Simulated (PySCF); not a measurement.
## NMR shielding calculation, with input and output: C2H9ClGeOSi

The run: NMR shielding calculation of C2H9ClGeOSi. Method and program: GIAO PBE0/pcSseg-1 NMR shielding, non-relativistic, gas phase (PySCF 2.14.0).

The geometry comes from this level: GFN2-xTB, MD frame at 800 fs, 400 K. It belongs to a series of runs on one base structure; here: MD frame at 800 fs, 400 K. Figures and captions count atoms from 1; the log counts them from 0 in places.

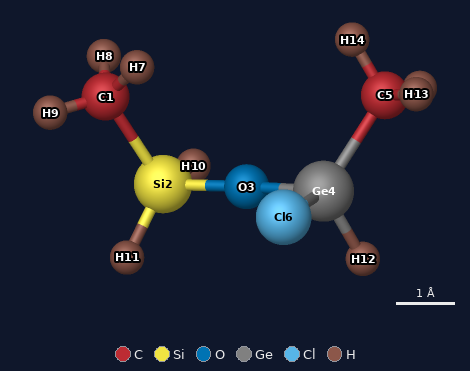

**Figure 1.** The input geometry (ball-and-stick view, seen at a tilt; atoms are numbered from 1 in the order of the input). Sticks mark near contacts.

**Input**
```
{"job": {"kind": "nmr", "xc": "PBE0", "basis": "pcSseg-1", "pop": false}, "charge": 0, "multiplicity": 1}
C      1.984800    -0.221600     1.587200
Si     0.748600    -1.411300     0.648100
O     -0.471900    -0.455100     0.025900
Ge    -1.534500     0.613200    -0.726500
C     -2.481300     1.749200     0.597600
Cl    -0.424800     1.738200    -2.146600
H      1.679400     0.844700     1.495600
H      1.870500    -0.448700     2.613300
H      2.992200    -0.306000     1.225800
H     -0.071900    -2.196700     1.646700
H      1.316500    -2.145400    -0.447200
H     -2.414700    -0.366500    -1.416800
H     -2.781500     2.653200     0.019200
H     -1.843700     2.246700     1.387700
H     -3.273500     1.268600     1.149300
```

The first line tells a small driver script what to run in PySCF; the rest is the geometry in Å.

Launch command:
```bash
OMP_NUM_THREADS=1 python <driver script> task.json out
```

**The program's output**
```
coarse grid: 57936 points
cycle   1  E = -2982.4657860144  dE = -2.886e-01  |g| = 1.248e+00  |ddm| = 3.539e+00
cycle   2  E = -2982.1608912435  dE =  3.049e-01  |g| = 1.770e+00  |ddm| = 1.976e+00
cycle   3  E = -2982.6455278124  dE = -4.846e-01  |g| = 3.001e-01  |ddm| = 1.471e+00
cycle   4  E = -2982.6611984860  dE = -1.567e-02  |g| = 8.116e-02  |ddm| = 2.605e-01
cycle   5  E = -2982.6621851942  dE = -9.867e-04  |g| = 1.210e-02  |ddm| = 6.618e-02
cycle   6  E = -2982.6622187614  dE = -3.357e-05  |g| = 2.860e-03  |ddm| = 1.552e-02
cycle   7  E = -2982.6622204259  dE = -1.665e-06  |g| = 5.610e-04  |ddm| = 3.069e-03
final grid: 118688 points
cycle   8  E = -2982.6621986030  dE = -2.534e-08  |g| = 6.224e-04  |ddm| = 1.740e-03
cycle   9  E = -2982.6621985558  dE =  4.712e-08  |g| = 7.559e-04  |ddm| = 1.190e-03
cycle  10  E = -2982.6621987015  dE = -1.457e-07  |g| = 6.734e-05  |ddm| = 6.529e-04
cycle  11  E = -2982.6621987023  dE = -7.371e-10  |g| = 1.452e-05  |ddm| = 5.431e-05
```

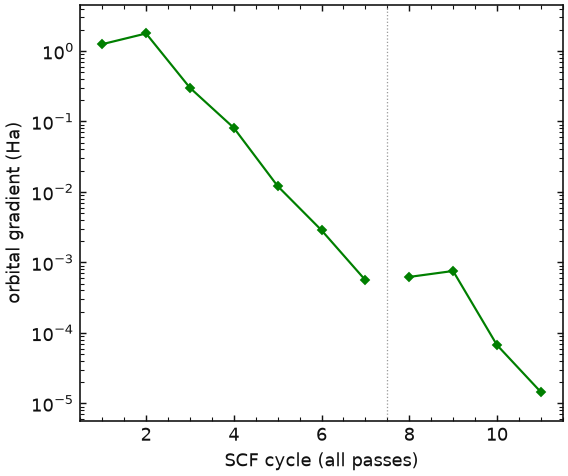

**Figure 2.** Convergence of the self-consistent field: orbital gradient against the SCF cycle. The dotted line marks the change from a coarse to the final integration grid. The first 7 cycles use a coarse grid, the final grid takes over at cycle 8, and the field converges after 11 cycles in all.

```
converged SCF energy = -2982.6621987023

GIAO shielding tensors (ppm)
atom      isotropic    diamagn.    paramagn.     s11        s22        s33       span
  0 C      184.132     256.607     -72.474    157.763    190.303    204.331     46.568
  1 Si     360.948     880.853    -519.905    311.338    365.894    405.614     94.276
  2 O      273.428     407.831    -134.403    191.145    287.839    341.301    150.156
  3 Ge    1276.160    2756.080   -1479.920   1191.984   1304.025   1332.472    140.488
  4 C      176.611     251.807     -75.196    163.737    168.004    198.090     34.353
  5 Cl     913.152    1150.045    -236.893    765.010    951.250   1023.195    258.185
  6 H       30.702      33.767      -3.065     26.107     29.850     36.149     10.042
  7 H       31.677      31.317       0.360     27.787     28.926     38.320     10.533
  8 H       31.384      30.798       0.585     27.537     28.114     38.500     10.963
  9 H       25.720      29.674      -3.954     21.569     24.582     31.008      9.439
 10 H       26.467      30.549      -4.082     22.419     25.219     31.765      9.345
 11 H       25.915      28.782      -2.867     18.839     20.385     38.521     19.682
 12 H       30.419      26.385       4.034     25.154     28.519     37.585     12.431
 13 H       29.767      30.931      -1.165     25.544     27.503     36.253     10.709
 14 H       30.779      28.940       1.839     26.195     27.164     38.979     12.784
```

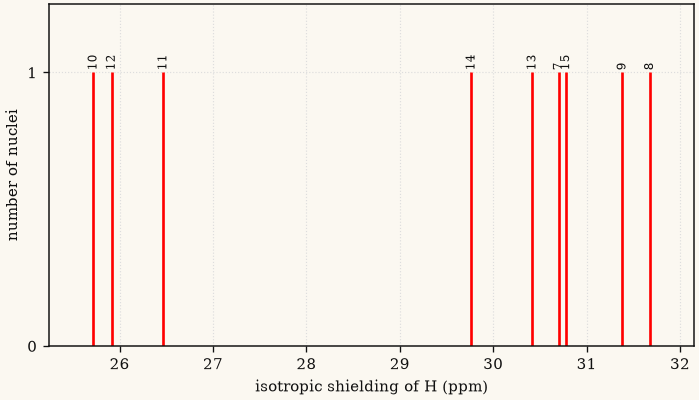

**Figure 3.** Isotropic shieldings of the hydrogen nuclei in this fixed geometry, labelled by atom number; shielding grows to the right, so chemical shift grows to the left. The least shielded is H10 (25.7 ppm), the most shielded H8 (31.7 ppm).

**Key numbers**

```csv
quantity,value
outcome,converged
total energy,−2982.662199 hartree
HOMO,−8.01 eV
LUMO,0.36 eV
dipole moment,1.80 D
"isotropic shielding, C",176.6 to 184.1 ppm
"isotropic shielding, Si",360.9 ppm
"isotropic shielding, O",273.4 ppm
"isotropic shielding, Ge",1276.2 ppm
"isotropic shielding, Cl",913.2 ppm
hardware,"1 CPU thread, shared host"
wall time,63 s
peak memory,0.94 GiB
```

Spin–orbit coupling is left out, which matters for the heavy atoms.

Hardware: one thread of Intel Xeon at 2.5 GHz. The machine was shared with other jobs.
